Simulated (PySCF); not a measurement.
# C5H10FNSi2 (SMILES C[C@H]([SiH3])[SiH2]/C(C#N)=C\F): what the fields show

The calculation's input:

```
{"job": {"kind": "nmr", "xc": "PBE0", "basis": "pcSseg-1"}, "charge": 0, "multiplicity": 1}
C     -2.201342     1.213055    -0.088237
C     -0.949075     0.366275    -0.320113
Si    -1.344651    -1.496715    -0.126221
Si     0.464895     0.974631     0.795583
C      2.029264    -0.011566     0.336451
C      2.792101     0.455884    -0.741420
N      3.363962     0.890102    -1.636727
C      2.408154    -1.112014     0.975111
F      1.701836    -1.598778     2.002904
H     -1.999106     2.269433    -0.258674
H     -3.003840     0.911199    -0.759231
H     -2.558542     1.102064     0.933441
H     -0.632063     0.519508    -1.358594
H     -2.452406    -1.830154    -1.025740
H     -1.733437    -1.769524     1.257025
H     -0.167660    -2.285911    -0.496332
H      0.783665     2.386611     0.551935
H      0.206845     0.742354     2.217255
H      3.281599    -1.717205     0.764451
```

Run with:

```sh
OMP_NUM_THREADS=1 python probes_run.py task.json out
```

Geometry: GFN2-xTB.

Computed with PBE0/pcSseg-1, SCF density, gas phase, non-relativistic (PySCF 2.14.0).

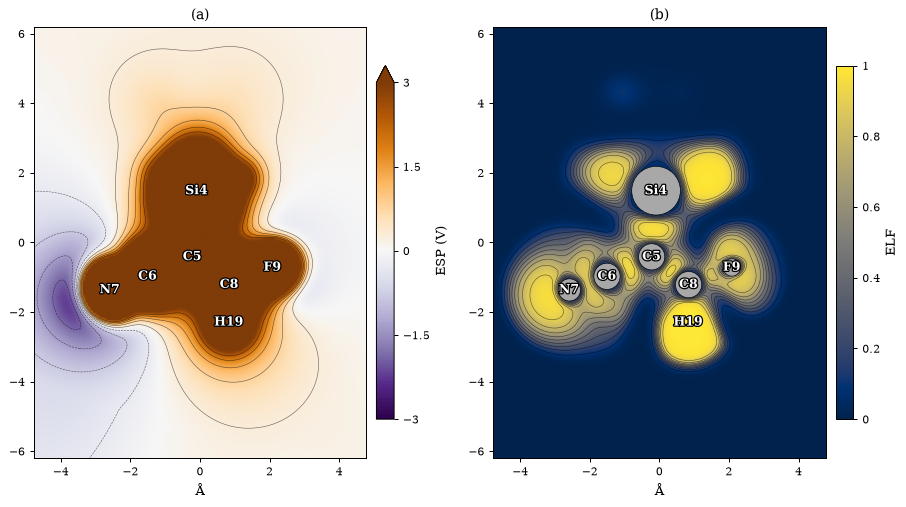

Figure 1. (a) molecular electrostatic potential; (b) ELF on the plane of atoms C6, C5 and C8. Grey discs cover the atomic cores in the ELF map.

Q: What do the fields say about this system?

A: Atoms in the plane: Si, C, N, F and H.
C–N (1.15 Å): the ELF peaks at about 0.85 between the atoms (a short, multiple covalent bond).
C–C (1.33 Å): the ELF peaks at about 0.95 between the atoms: a short, multiple covalent bond.
C–F (1.34 Å): the ELF peaks at about 0.85 between the atoms, as expected for a polar covalent bond.
C–Si (1.91 Å): the ELF peaks at about 0.95 between the atoms; a covalent bond.
C–H (1.08 Å): the ELF climbs to about 1 towards the hydrogen, as it does in any bond to H: a covalent bond by its length.
The ELF also peaks beside N7 and F9, away from the bonds: lone-pair regions.
In this plane, outside the dense part of the molecule, the potential is most negative (−2.2 V) near N7.

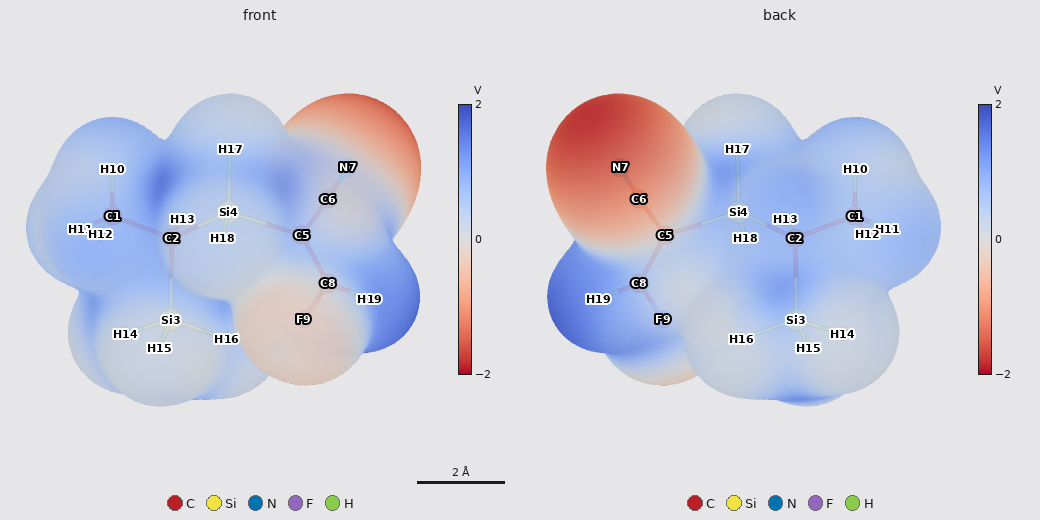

Figure 2. The electrostatic potential painted on the density surface at 0.002 e/bohr³, seen from the front and from behind; red is negative and blue positive.

Q: Describe the electrostatic potential map.

A: The most negative region (about −1.8 V, or −42 kcal/mol for a unit charge) lies over N7, the most positive (about +1.7 V, or +39 kcal/mol for a unit charge) over H19. N7 is a likely acceptor of a hydrogen bond.

Q: What dipole moment does the calculation give?

A: Its dipole moment is 2.89 D.

Time and hardware: the PBE0/pcSseg-1 NMR shielding run behind this (19 atoms in its input) took 28 s on one thread of AMD EPYC 9R45, with a peak memory of 1 GiB. The host was shared, so the time is rough.
